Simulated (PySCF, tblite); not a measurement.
# C2H7BO2: bond homolysis, part 4 of 4

tblite 0.8.0 and PySCF 2.14.0. Atoms count from 0.

### Step 26. Geometry optimisation with GFN2-xTB

This step treats CH₄BO₂ radical, labelled `[CH2]B(O)O` (the label fixes atoms and charge, not where charge and spin sit).

Job settings and geometry (Å):

```
{"job": {"kind": "relax", "xc": "GFN2-xTB", "basis": "xTB"}, "charge": 0, "multiplicity": 2}
C     -0.184200    -0.733100    -0.386700
B      0.915100     0.254700     0.108700
O      0.595200     1.493800     0.546900
O      2.213000    -0.194700     0.112200
H     -0.022300    -0.885000    -1.450600
H     -0.029500    -1.720800     0.059200
H      1.307600     2.061300     0.825500
H      2.885400     0.430200     0.443300
```

What it wrote:

```text
step      E/eV     max force
  0    -367.77226    2.190
  1    -367.85907    1.570
  2    -367.99115    0.732
  3    -368.02988    0.436
  4    -368.04168    0.375
  5    -368.05920    0.415
  6    -368.07543    0.514
  7    -368.09132    0.453
  8    -368.10577    0.391
  9    -368.11998    0.315
 10    -368.13342    0.396
 11    -368.14458    0.303
 12    -368.15260    0.324
 13    -368.15932    0.300
 14    -368.16679    0.282
 15    -368.17518    0.328
 16    -368.18151    0.234
 17    -368.18436    0.163
 18    -368.18582    0.158
 19    -368.18736    0.238
 20    -368.19075    0.289
 21    -368.19746    0.393
 22    -368.21318    0.982
 23    -368.22682    0.526
 24    -368.24547    0.395
 25    -368.27249    0.927
 26    -368.30578    0.601
 27    -368.33280    0.484
 28    -368.31106    1.393
 29    -368.36139    0.519
 30    -368.37213    0.376
 31    -368.39268    0.585
 32    -368.40381    0.329
 33    -368.41126    0.184
 34    -368.41294    0.126
 35    -368.41616    0.122
 36    -368.41906    0.152
 37    -368.42139    0.111
 38    -368.42240    0.159
 39    -368.42294    0.054
 40    -368.42324    0.058
 41    -368.42351    0.057
 42    -368.42392    0.057
 43    -368.42473    0.050
 44    -368.42495    0.041
 45    -368.42504    0.031
 46    -368.42507    0.026
 47    -368.42514    0.016
 48    -368.42518    0.012
 49    -368.42522    0.011
 50    -368.42523    0.008
```

Along the way: (not every step is listed)

```
step  energy from step 0 (eV)  largest force (eV/Å)
   0                   0.0000                2.1895
   1                  -0.0868                1.5704
   2                  -0.2189                0.7322
   3                  -0.2576                0.4364
   4                  -0.2694                0.3753
   5                  -0.2869                0.4145
   6                  -0.3032                0.5143
   7                  -0.3191                0.4533
   8                  -0.3335                0.3911
  11                  -0.3723                0.3032
  14                  -0.3945                0.2825
  17                  -0.4121                0.1634
  20                  -0.4185                0.2886
  23                  -0.4546                0.5257
  26                  -0.5335                0.6007
  29                  -0.5891                0.5193
  32                  -0.6316                0.3286
  35                  -0.6439                0.1221
  38                  -0.6501                0.1593
  41                  -0.6513                0.0571
  44                  -0.6527                0.0410
  45                  -0.6528                0.0313
  46                  -0.6528                0.0262
  47                  -0.6529                0.0158
  48                  -0.6529                0.0124
  49                  -0.6530                0.0110
  50                  -0.6530                0.0078
```

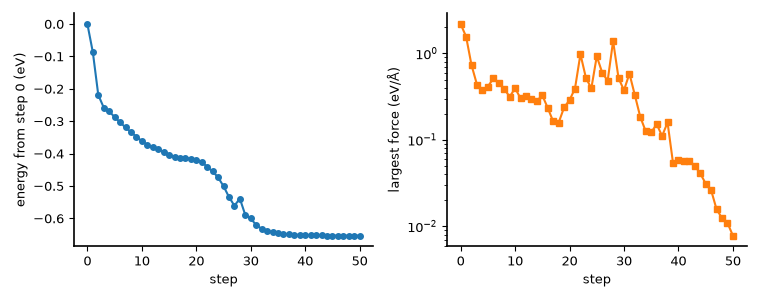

Energy and force, step by step.

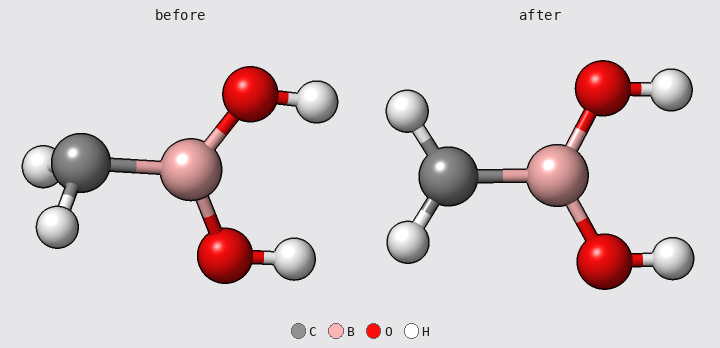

The geometry before (left) and after (right).

Distances of close pairs at the start and the end, largest changes first:

```
 bond  before (Å)  after (Å)  change (Å)
C0–B1       1.559      1.528      -0.031
C0–H5       1.095      1.075      -0.020
O3–H7       0.976      0.957      -0.019
B1–O2       1.353      1.368      +0.015
C0–H4       1.087      1.074      -0.012
B1–O3       1.374      1.368      -0.006
O2–H6       0.952      0.957      +0.005
```

The end geometry stands in the next job.

### Step 27. Harmonic vibrations with GFN2-xTB

Job settings and geometry (Å):

```
{"job": {"kind": "ir", "xc": "GFN2-xTB", "basis": "xTB"}, "charge": 0, "multiplicity": 2}
C      0.076066    -0.846943    -0.457307
B      1.058030     0.190099     0.085242
O      0.665516     1.499753     0.124821
O      2.287165    -0.233533     0.509461
H     -0.905177    -0.577870    -0.802608
H      0.318644    -1.892245    -0.515854
H      1.300290     2.126905     0.471480
H      2.879657     0.440181     0.843328
```

What it wrote:

```text
mode    cm-1     km/mol
  1     281.7      0.00
  2     299.4      8.20
  3     417.9     21.44
  4     438.6     37.20
  5     485.3      0.00
  6     562.0    338.40
  7     680.5     76.81
  8     786.7     13.91
  9     811.3      2.84
 10     929.6    229.04
 11     961.0     33.36
 12    1222.4    522.25
 13    1282.8    147.82
 14    1396.2     33.45
 15    3123.8      6.59
 16    3165.2     29.75
 17    3617.8      1.60
 18    3619.9      6.13
ZPE 144.042  H(298)-E 159.871  G(298)-E 73.458 kJ/mol  S 289.83 J/(mol K)
```

The strongest bands and the atoms that carry them (share of the mass-weighted mode):

```
cm⁻¹  km/mol                               atoms
 439    37.2  B1 49 %, H7 14 %, H6 14 %, H5 11 %
 562   338.4  H7 29 %, H6 29 %, B1 18 %, O2 11 %
 680    76.8  H5 29 %, H4 29 %, C0 26 %, B1 15 %
 930   229.0                    H6 44 %, H7 43 %
 961    33.4  H7 30 %, H6 30 %, O2 14 %, O3 14 %
1222   522.2           B1 72 %, O2 12 %, O3 12 %
1283   147.8                             B1 61 %
1396    33.5           H4 37 %, H5 37 %, C0 18 %
```

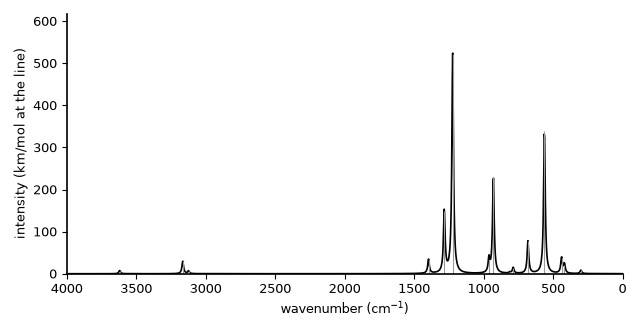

The infrared spectrum from these modes, unscaled. Lines are broadened to a width of 14 cm⁻¹ (Lorentzian).

### Step 28. Geometry optimisation at PBE0-D3(BJ)/def2-SVP

This step treats CH4BO2 radical, labelled `[CH2]B(O)O` (the label fixes atoms and charge, not where charge and spin sit).

Settings changed since step 27:

```diff
@@ -1,2 +1,2 @@
-{"job": {"kind": "ir", "xc": "GFN2-xTB", "basis": "xTB"}, "charge": 0, "multiplicity": 2}
+{"job": {"xc": "PBE0", "basis": "def2-SVP", "d3": "d3bj", "grid": 1, "kind": "geom"}, "charge": 0, "multiplicity": 2}
 C      0.076066    -0.846943    -0.457307
```

What it wrote:

```text
step   0  E = -215.46296151  max force = 0.013480
step   1  E = -215.46370634  max force = 0.000887
step   2  E = -215.46371264  max force = 0.000144
optimisation converged
```

Run time: 7.1 s. Hardware: 1 thread of Arm Neoverse V1, shared host.

The steps of the relaxation:

```
step  energy from step 0 (eV)  largest force component (eV/Å)
   0                   0.0000                          0.6932
   1                  -0.0203                          0.0456
   2                  -0.0204                          0.0074
```

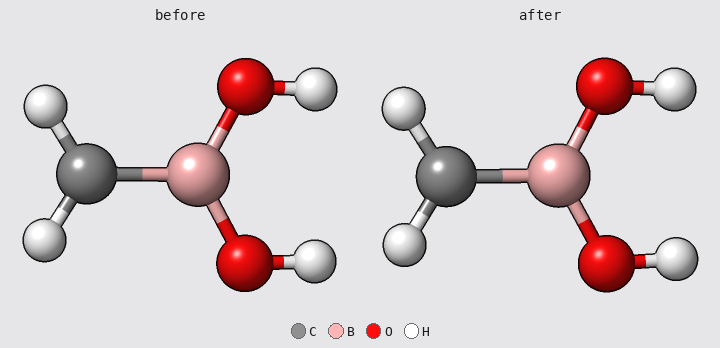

The geometry before (left) and after (right).

Distances of close pairs at the start and the end, largest changes first:

```
 bond  before (Å)  after (Å)  change (Å)
C0–H4       1.074      1.094      +0.020
C0–H5       1.075      1.094      +0.019
C0–B1       1.528      1.543      +0.015
O2–H6       0.957      0.961      +0.004
O3–H7       0.957      0.961      +0.004
B1–O2       1.368      1.370      +0.002
B1–O3       1.368      1.370      +0.002
```

The end geometry stands in the next job.

```
                         at the end point                value
  point group (found at 0.08 Å tolerance)                  C2v
rotational constants (GHz, main isotopes)  9.905, 8.978, 4.710
                        dipole moment (D)                 2.32
                                     ⟨S²⟩                0.754
```

### Step 29. Single point (CH4BO2 radical): M06-2X/def2-TZVP

Geometry: PBE0-D3(BJ)/def2-SVP.

Job settings and geometry (Å):

```
{"job": {"kind": "sp", "xc": "M06-2X", "basis": "def2-TZVP", "grid": 3}, "charge": 0, "multiplicity": 2}
C      0.083492    -0.870227    -0.443845
B      1.062262     0.197553     0.087643
O      0.639812     1.500500     0.123683
O      2.305525    -0.206299     0.497471
H     -0.920460    -0.611123    -0.792831
H      0.349185    -1.930095    -0.497987
H      1.284375     2.127464     0.463419
H      2.877072     0.496066     0.819779
```

What it wrote:

```text
coarse grid: 30608 points
cycle   1  E = -215.7582146183  dE =  4.644e-01  |g| = 5.434e-01  |ddm| = 1.468e+00
cycle   2  E = -215.7452768423  dE =  1.294e-02  |g| = 6.182e-01  |ddm| = 6.567e-01
cycle   3  E = -215.8698935672  dE = -1.246e-01  |g| = 3.282e-02  |ddm| = 3.295e-01
cycle   4  E = -215.8704411657  dE = -5.476e-04  |g| = 1.281e-02  |ddm| = 3.303e-02
cycle   5  E = -215.8705439812  dE = -1.028e-04  |g| = 3.887e-03  |ddm| = 1.276e-02
cycle   6  E = -215.8705577917  dE = -1.381e-05  |g| = 1.519e-03  |ddm| = 5.249e-03
cycle   7  E = -215.8705603715  dE = -2.580e-06  |g| = 3.868e-04  |ddm| = 2.234e-03
final grid: 95560 points
cycle   8  E = -215.8710165705  dE = -5.257e-06  |g| = 7.891e-04  |ddm| = 6.690e-03
cycle   9  E = -215.8710167475  dE = -1.769e-07  |g| = 7.194e-04  |ddm| = 9.397e-04
cycle  10  E = -215.8710169162  dE = -1.687e-07  |g| = 1.422e-04  |ddm| = 3.619e-04
cycle  11  E = -215.8710169335  dE = -1.735e-08  |g| = 3.693e-05  |ddm| = 1.749e-04
cycle  12  E = -215.8710169347  dE = -1.174e-09  |g| = 2.372e-05  |ddm| = 4.274e-05
converged SCF energy = -215.8710169347
```

Wall time 18 s (1 thread of Arm Neoverse V1, shared host).

### Step 30. Bond homolysis: M06-2X/def2-TZVP

This step combines the energies above: geometries from PBE0-D3(BJ)/def2-SVP, zero-point and thermal terms from GFN2-xTB.

Job settings and geometry (Å):

```
{"job": {"kind": "bd", "cap": 8, "geom": {"xc": "PBE0", "basis": "def2-SVP", "d3": "d3bj", "grid": 1}, "level": {"xc": "M06-2X", "basis": "def2-TZVP", "grid": 3}}, "charge": 0, "multiplicity": 1}
C     -1.632239    -0.268227    -0.139807
C     -0.200447    -0.726987    -0.381437
B      0.925794     0.246001     0.131711
O      0.577727     1.501453     0.543753
O      2.215446    -0.209371     0.132848
H     -2.370046    -0.981363    -0.539459
H     -1.837202    -0.147356     0.935410
H     -1.823893     0.709203    -0.608132
H     -0.019083    -0.881167    -1.461921
H     -0.018540    -1.719109     0.067948
H      1.307216     2.055493     0.836496
H      2.873964     0.421209     0.438295
```

Output (the driver's rows laid out field by field):

```text
homolysis bond by bond, M06-2X/def2-TZVP // PBE0-D3(BJ)/def2-SVP

row 1
  atoms                   1 2
  elements                C B
  length                  1.5743
  fragments               formula C2H5, charge 0, multiplicity 2, smiles [CH2]C, kept yes, pieces 1, point_group Cs, largest_spin C 1.038; formula BH2O2, charge 0, multiplicity 2, smiles O[B]O, kept yes, pieces 1, point_group C2v, largest_spin B 0.882
  electronic              443.39
  zero_kelvin             415.37
  enthalpy                420.87
  free_energy             366.9

row 2
  atoms                   3 10
  elements                O H
  length                  0.9617
  fragments               formula C2H6BO2, charge 0, multiplicity 2, smiles CCB([O])O, kept yes, pieces 1, point_group C1, largest_spin O 0.909; formula H, charge 0, multiplicity 2, smiles [H], kept yes, pieces 1
  electronic              487.68
  zero_kelvin             451.47
  enthalpy                458.24
  free_energy             422.65

row 3
  atoms                   0 5
  elements                C H
  length                  1.1012
  fragments               formula C2H6BO2, charge 0, multiplicity 2, smiles [CH2]CB(O)O, kept yes, pieces 1, point_group C1, largest_spin C 1.03; formula H, charge 0, multiplicity 2, smiles [H], kept yes, pieces 1
  electronic              448.83
  zero_kelvin             408.68
  enthalpy                415.51
  free_energy             379.78

row 4
  atoms                   1 8
  elements                C H
  length                  1.1064
  fragments               formula C2H6BO2, charge 0, multiplicity 2, smiles C[CH]B(O)O, kept yes, pieces 1, point_group C1, largest_spin C 0.884; formula H, charge 0, multiplicity 2, smiles [H], kept yes, pieces 1
  electronic              411.86
  zero_kelvin             375.27
  enthalpy                381.62
  free_energy             346.77

row 5
  atoms                   2 3
  elements                B O
  length                  1.3664
  fragments               formula C2H6BO, charge 0, multiplicity 2, smiles CC[B]O, kept yes, pieces 1, point_group C1, largest_spin B 0.906; formula HO, charge 0, multiplicity 2, smiles [OH], kept yes, pieces 1, point_group Cinfv, largest_spin O 1.029
  electronic              627.08
  zero_kelvin             604.88
  enthalpy                610.94
  free_energy             563.21

row 6
  atoms                   0 1
  elements                C C
  length                  1.5228
  fragments               formula CH3, charge 0, multiplicity 2, smiles [CH3], kept yes, pieces 1, point_group D3h, largest_spin C 1.111; formula CH4BO2, charge 0, multiplicity 2, smiles [CH2]B(O)O, kept yes, pieces 1, point_group C2v, largest_spin C 0.967
  electronic              377.23
  zero_kelvin             343.61
  enthalpy                350.23
  free_energy             304.27
```

Wall time 6.6 min (1 thread of Arm Neoverse V1, shared host).

Some single points behind these values are not shown above.

Dissociation energies (kJ/mol, gas phase, 298 K for the thermal columns):

```
  bond           fragments  electronic  enthalpy  free energy
 C1–B2      [CH2]C + O[B]O       443.4     420.9        366.9
O3–H10     CCB([O])O + [H]       487.7     458.2        422.6
 C0–H5   [CH2]CB(O)O + [H]       448.8     415.5        379.8
 C1–H8    C[CH]B(O)O + [H]       411.9     381.6        346.8
 B2–O3       CC[B]O + [OH]       627.1     610.9        563.2
 C0–C1  [CH3] + [CH2]B(O)O       377.2     350.2        304.3
```

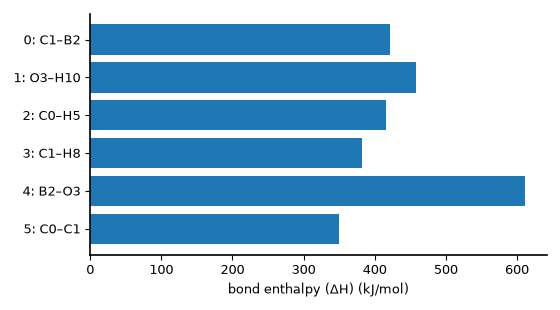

Dissociation energies, as enthalpies.

### Step 31. Results

This closing draws on all 4 parts.

```
                                     quantity                  value
    strongest single infrared mode (GFN2-xTB)  1271 cm⁻¹, 362 km/mol
                 zero-point energy (GFN2-xTB)          60.8 kcal/mol
                                  point group                     C1
         rotational constants (main isotopes)   8.70, 3.49, 2.58 GHz
 bond enthalpy (ΔH), C1–B2 (M06-2X/def2-TZVP)           420.9 kJ/mol
bond enthalpy (ΔH), O3–H10 (M06-2X/def2-TZVP)           458.2 kJ/mol
 bond enthalpy (ΔH), C0–H5 (M06-2X/def2-TZVP)           415.5 kJ/mol
 bond enthalpy (ΔH), C1–H8 (M06-2X/def2-TZVP)           381.6 kJ/mol
 bond enthalpy (ΔH), B2–O3 (M06-2X/def2-TZVP)           610.9 kJ/mol
 bond enthalpy (ΔH), C0–C1 (M06-2X/def2-TZVP)           350.2 kJ/mol
```

**Reading.** The lowest mode is slightly imaginary (10i cm⁻¹), a soft motion within the noise of the Hessian, so the minimum is not strictly shown. The strongest single mode, at 1271 cm⁻¹, moves mainly B2. Unscaled tight-binding wavenumbers are off by several per cent, some by more. Its intensities can rank the bands wrongly. The optimisation took 11 steps and gained 0.060 eV; among the close pairs (by a distance rule), C1–B2 changed most, from 1.598 to 1.574 Å (PBE0/def2-SVP). At M06-2X/def2-TZVP the bond enthalpy (ΔH) runs from 350.2 kJ/mol (C0–C1) to 610.9 kJ/mol (B2–O3).
